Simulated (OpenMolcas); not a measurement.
**Single-point calculation of AlBNH4F**

System: AlBNH4F.
Method: HF/STO-3G, RHF (OpenMolcas 26.06).

A bond length was changed on purpose from its optimised value.

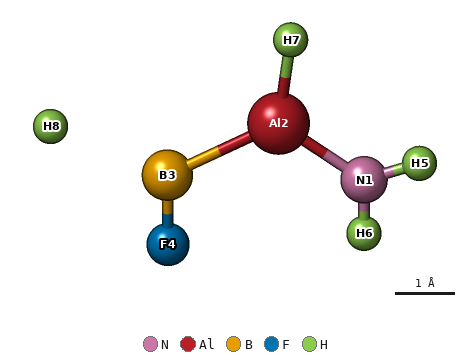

The input geometry (ball-and-stick view, seen at a tilt; atoms are numbered from 1 in the order of the input). Sticks mark near contacts. Bond lengths as drawn: Al–B 2.17 Å, Al–H 1.59 Å, Al–N 1.77 Å, B–F 1.33 Å and H–N 1.01 Å.

The input:
```
&GATEWAY
  BASLIB
  $CurrDir
  COORD
  struct.xyz
  BASIS
  STO-3G
  GROUP
  NoSym

&SEWARD

&SCF
  THRESHOLDS
  1e-10 1e-07 1e-07 1e-05
  PRORBITALS
  0
```

File struct.xyz:
```
8

N     -1.778266     1.850165     0.095299
Al    -0.384966     0.859365     0.554199
B      0.080634    -0.826435    -0.728701
F     -0.721266    -1.080835    -1.758301
H     -2.108866     2.662265     0.591599
H     -2.357866     1.675665    -0.710501
H      0.406034     1.291665     1.863399
H      1.753200    -2.203800    -0.542400
```

Run on 1 thread of Intel Xeon (Granite Rapids), 64 GiB of memory available, shared host.

Launch command:
```bash
export MOLCAS_MEM=1860
pymolcas run.input > run.log
```

What the program printed:
```
--- Start Module: gateway ---

                                              &GATEWAY

                       available to each process: 1.9 GB of memory, 1 thread

 Basis Set     1 Label: N.STO-3G
 Basis set is read from library:.
 basistype.tbl is not found

 Basis Set     2 Label: AL.STO-3G
 Basis set is read from library:.
 basistype.tbl is not found

 Basis Set     3 Label: B.STO-3G
 Basis set is read from library:.
 basistype.tbl is not found

 Basis Set     4 Label: F.STO-3G
 Basis set is read from library:.
 basistype.tbl is not found

 Basis Set     5 Label: H.STO-3G
 Basis set is read from library:.
 basistype.tbl is not found

++    Symmetry information:
      ---------------------

                    Character Table for C1

                             E
                    a        1  x, y, xy, Rz, z, xz, Ry, yz, Rx, I
--

++    Basis set information:
      ----------------------

      Basis set label: N.STO-3G.........

      Electronic valence basis set:
      ------------------
      Associated Effective Charge   7.000000 au
      Associated Actual Charge      7.000000 au
      Nuclear Model: Point charge

      Shell  nPrim  nBasis  Cartesian Spherical Contaminant
         s       6       2        X
         p       3       1        X

      Basis set label: AL.STO-3G.........

      Electronic valence basis set:
      ------------------
      Associated Effective Charge  13.000000 au
      Associated Actual Charge     13.000000 au
      Nuclear Model: Point charge

      Shell  nPrim  nBasis  Cartesian Spherical Contaminant
         s       9       3        X
         p       6       2        X

      Basis set label: B.STO-3G.........

      Electronic valence basis set:
      ------------------
      Associated Effective Charge   5.000000 au
      Associated Actual Charge      5.000000 au
      Nuclear Model: Point charge

      Shell  nPrim  nBasis  Cartesian Spherical Contaminant
         s       6       2        X
         p       3       1        X

      Basis set label: F.STO-3G.........

      Electronic valence basis set:
      ------------------
      Associated Effective Charge   9.000000 au
      Associated Actual Charge      9.000000 au
      Nuclear Model: Point charge

      Shell  nPrim  nBasis  Cartesian Spherical Contaminant
         s       6       2        X
         p       3       1        X

      Basis set label: H.STO-3G.........

      Electronic valence basis set:
      ------------------
      Associated Effective Charge   1.000000 au
      Associated Actual Charge      1.000000 au
      Nuclear Model: Point charge

      Shell  nPrim  nBasis  Cartesian Spherical Contaminant
         s       3       1        X
--

++    Molecular structure info:
      -------------------------

                    ************************************************
                    **** Cartesian Coordinates / bohr, angstrom ****
                    ************************************************

     Center  Label                x              y              z                     x              y              z
        1      N1              -3.360436       3.496305       0.180089             -1.778266       1.850165       0.095299
        2      AL2             -0.727480       1.623964       1.047284             -0.384966       0.859365       0.554199
        3      B3               0.152376      -1.561736      -1.377045              0.080634      -0.826435      -0.728701
        4      F4              -1.362995      -2.042482      -3.322707             -0.721266      -1.080835      -1.758301
        5      H5              -3.985179       5.030952       1.117960             -2.108866       2.662265       0.591599
        6      H6              -4.455721       3.166548      -1.342652             -2.357866       1.675665      -0.710501
        7      H7               0.767293       2.440893       3.521314              0.406034       1.291665       1.863399
        8      H8               3.313068      -4.164578      -1.024987              1.753200      -2.203800      -0.542400

                    ***************************************
                    *    InterNuclear Distances / bohr    *
                    ***************************************

               1 N1            2 AL2           3 B3            4 F4            5 H5            6 H6
    1 N1       0.000000
    2 AL2      3.345167        0.000000
    3 B3       6.352031        4.098806        0.000000
    4 F4       6.851096        5.739646        2.512582        0.000000
    5 H5       1.903956        4.714357        8.173613        8.753790        0.000000
    6 H6       1.904503        4.689471        6.602455        6.373348        3.122823        0.000000
    7 H7       5.414409        3.003755        6.355555        8.454549        5.922036        7.173884
    8 H8      10.231178        7.357144        4.109587        5.625689       11.933751       10.686459

               7 H7            8 H8
    7 H7       0.000000
    8 H8       8.413209        0.000000

                    *******************************************
                    *    InterNuclear Distances / angstrom    *
                    *******************************************

               1 N1            2 AL2           3 B3            4 F4            5 H5            6 H6
    1 N1       0.000000
    2 AL2      1.770186        0.000000
    3 B3       3.361350        2.168995        0.000000
    4 F4       3.625444        3.037290        1.329601        0.000000
    5 H5       1.007530        2.494730        4.325290        4.632306        0.000000
    6 H6       1.007819        2.481561        3.493869        3.372631        1.652527        0.000000
    7 H7       2.865182        1.589518        3.363215        4.473955        3.133806        3.796256
    8 H8       5.414106        3.893233        2.174700        2.976986        6.315069        5.655031

               7 H7            8 H8
    7 H7       0.000000
    8 H8       4.452078        0.000000

                    **************************************
                    *    Valence Bond Angles / degree    *
                    **************************************
                          Atom centers                 Phi
                      5 H5       1 N1       6 H6       110.16
--

            Nuclear Potential Energy            126.41714001 au

--- Stop Module: gateway /rc=_RC_ALL_IS_WELL_ ---

--- Start Module: seward ---

                                              &SEWARD

                       available to each process: 1.9 GB of memory, 1 thread

               SEWARD will generate:
                  Multipole Moment integrals up to order  2
                  Kinetic Energy integrals
                  Nuclear Attraction integrals (point charge)
                  One-Electron Hamiltonian integrals
                  Velocity integrals
                  Orbital angular momentum around ( -1.2702   0.5772  -0.6027 )
                  Velocity quadrupole around ( -1.2702   0.5772  -0.6027 )
                  Two-Electron Repulsion integrals

                   Integrals are discarded if absolute value <: 1.00E-14
                   Integral cutoff threshold is set to       <: 1.00E-16

            Nuclear Potential Energy            126.41714001 au

      Basis set specifications :
      Symmetry species         a
      Basis functions           28

--- Stop Module: seward /rc=_RC_ALL_IS_WELL_ ---

--- Start Module: scf ---

                                                &SCF

                       available to each process: 1.9 GB of memory, 1 thread

++    Input section:
      --------------

      Header of the integral files:

      Cartesian coordinates in angstrom:
      -----------------------------------------------------
      No.  Label        X            Y            Z
      -----------------------------------------------------
       1   N1        -1.77826600   1.85016500   0.09529900
       2   AL2       -0.38496600   0.85936500   0.55419900
       3   B3         0.08063400  -0.82643500  -0.72870100
       4   F4        -0.72126600  -1.08083500  -1.75830100
       5   H5        -2.10886600   2.66226500   0.59159900
       6   H6        -2.35786600   1.67566500  -0.71050100
       7   H7         0.40603400   1.29166500   1.86339900
       8   H8         1.75320000  -2.20380000  -0.54240000
      -----------------------------------------------------
      Nuclear repulsion energy =  126.41714001
--

++    Orbital specifications:
      -----------------------

      Symmetry species               1
                                     a
      Frozen orbitals                0
      Occupied orbitals             19
      Secondary orbitals             9
      Deleted orbitals               0
      Total number of orbitals      28
      Number of basis functions     28
--

      Molecular charge                           0.000

++    Optimization specifications:
      ----------------------------

      SCF Algorithm: Conventional
      Minimized density differences are used
      Number of density matrices in core                 5
      Maximum number of NDDO SCF iterations            400
      Maximum number of HF SCF iterations              400
      Threshold for SCF energy change             1.00E-10
      Threshold for density matrix                1.00E-07
      Threshold for Fock matrix                   1.00E-07
      Threshold for linear dependence             1.00E-09
      Threshold at which DIIS is turned on        1.50E-01
      Maximum depth in the DIIS procedure                5
      Maximum depth in the BFGS Hessian update          30
      Threshold at which QNR/C2DIIS is turned on  7.50E-02
      Threshold for Norm(delta) (QNR/C2DIIS)      1.00E-05
      All orbitals punched on: SCFORB
--

      Input vectors read from INPORB
      Orbital file label: *Guess orbitals

++ Convergence information
                                   SCF        iterations: Energy and convergence statistics

Iter     Tot. SCF        One-elec.       Two-elec.     Energy      Max Dij or  Max Fij      DNorm      TNorm      AccCon     Time
         Energy          Energy          Energy        Change      Delta Norm                                                in Sec.
   1  -416.899936730  -833.442643884   290.125567148   0.00E+00    6.38E-01*   1.52E-01*    8.91E+00   8.22E+01   None         0.
   2  -417.276511245  -834.488955635   290.795304384  -3.77E-01*   2.20E-01*   7.62E-02*    2.62E+00   8.25E+01   EDIIS        0.
   3  -417.326615012  -834.236308034   290.492553016  -5.01E-02*   1.20E-01*   2.68E-02*    6.37E-01   8.24E+01   EDIIS        0.
   4  -417.335382778  -834.342860583   290.590337798  -8.77E-03*   1.06E-02*   1.05E-02*    1.38E-01   8.24E+01   c2DIIS       0.
   5  -417.337463296  -834.309752743   290.555149441  -2.08E-03*   4.34E-03*   1.41E-03*    2.19E-02   8.24E+01   QNRc2DIIS    0.
   6  -417.337507050  -834.313913827   290.559266770  -4.38E-05*   3.81E-03*   7.62E-04*    5.80E-03   8.24E+01   QNRc2DIIS    0.
   7  -417.337518151  -834.313598823   290.558940666  -1.11E-05*   3.97E-04*   1.30E-04*    1.81E-03   8.24E+01   QNRc2DIIS    0.
   8  -417.337518506  -834.314390719   290.559732207  -3.56E-07*   1.65E-04*   4.13E-05*    4.70E-04   8.24E+01   QNRc2DIIS    0.
   9  -417.337518541  -834.314469374   290.559810827  -3.43E-08*   2.36E-05*   7.84E-06*    1.66E-04   8.24E+01   QNRc2DIIS    0.
  10  -417.337518542  -834.314445826   290.559787278  -9.94E-10*   9.32E-06    3.58E-06*    3.94E-05   8.24E+01   QNRc2DIIS    0.
  11  -417.337518542  -834.314450089   290.559791541  -1.29E-10*   2.23E-06    7.76E-07*    6.08E-05   8.24E+01   QNRc2DIIS    0.
  12  -417.337518542  -834.314447596   290.559789048  -6.59E-12    2.96E-07    6.28E-08     9.42E-03   8.24E+01   QNRc2DIIS    0.

       Convergence after  12 Iterations
--

 *****************************************************************************************************************************
 *                                             SCF/KS-DFT Program, Final results                                             *
 *                                                       Final Results                                                       *
 *****************************************************************************************************************************

::    Total SCF energy                               -417.3375185418
      One-electron energy                            -834.3144475959
      Two-electron energy                             290.5597890477
      Nuclear repulsion energy                        126.4171400065
      Kinetic energy (interpolated)                   412.7373516639
      Virial theorem                                    1.0111455066
      Total spin, S(S+1)                                0.0000000000
      Total spin, S                                     0.0000000000
      Max non-diagonal density matrix element           0.0000002709
      Max non-diagonal Fock matrix element              0.0000000199

      No orbitals printed

++    Molecular charges:
      ------------------

      Mulliken charges per centre
      ---------------------------

                N1      AL2     B3      F4      H5      H6      H7      H8
      Total    7.6559 12.0647  4.8657  9.1800  0.8651  0.8703  1.2687  1.2296

      N-E     -0.6559  0.9353  0.1343 -0.1800  0.1349  0.1297 -0.2687 -0.2296

      Total electronic charge=   38.000000

      Total            charge=   -0.000000
--

++    Molecular properties:
      ---------------------

      Charge (e):
                      =   -0.0000
      Dipole Moment (debye):
      Origin of the operator (angstrom)=   -0.6722    0.3054   -0.3189
                   X= -1.7639E+00               Y=  1.8509E+00               Z=  1.9771E-01           Total=  2.5644E+00
      Quadrupole Moment (debye*angstrom):
      Origin of the operator (angstrom)=   -0.6722    0.3054   -0.3189
                  XX= -3.1173E+01              XY=  5.8505E+00              XZ= -1.9604E+00              YY= -3.1315E+01
                  YZ= -2.7688E+00              ZZ= -2.8032E+01
      In traceless form (debye*angstrom)
                  XX= -1.4998E+00              XY=  8.7757E+00              XZ= -2.9407E+00              YY= -1.7123E+00
                  YZ= -4.1532E+00              ZZ=  3.2121E+00
--

--- Stop Module: scf /rc=_RC_ALL_IS_WELL_ ---

.##################.
.# Happy landing! #.
.##################.

    Timing: Wall=1.12 User=0.81 System=0.30
```

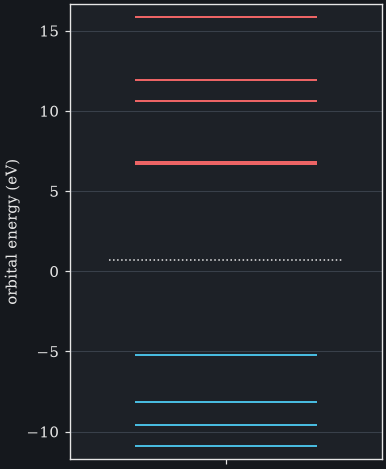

Orbital energies near the frontier; the dotted line parts filled from empty levels, and levels within 0.02 eV of each other stand side by side. Highest filled −5.26 eV, lowest empty 6.70 eV, 11.96 eV apart.

Results in brief:

| quantity | value |
| --- | --- |
| outcome | converged |
| total energy | −417.337519 hartree |
| basis functions | 28 |
| HOMO | −5.26 eV |
| LUMO | 6.70 eV |
| dipole moment | 2.56 debye |
| wall time | 1.4 s |
| peak memory | 0.37 GiB |
